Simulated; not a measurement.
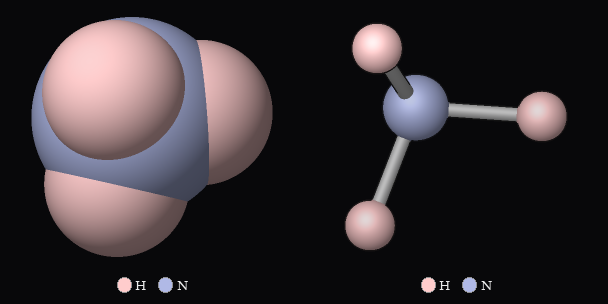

Figure made from data computed with an electronic-structure code.

The same structure drawn twice, from different directions.

Describe the molecule.

Formula NH₃. The point group is C3v. Coordination: 1 N trigonal pyramidal.

The PBE0-D4/def2-TZVP relaxation behind this (4 atoms in its input) took 0.55 s (wall time) on 8 threads of AMD EPYC 7R43. The host was shared, so the time is rough. The program was a development build.
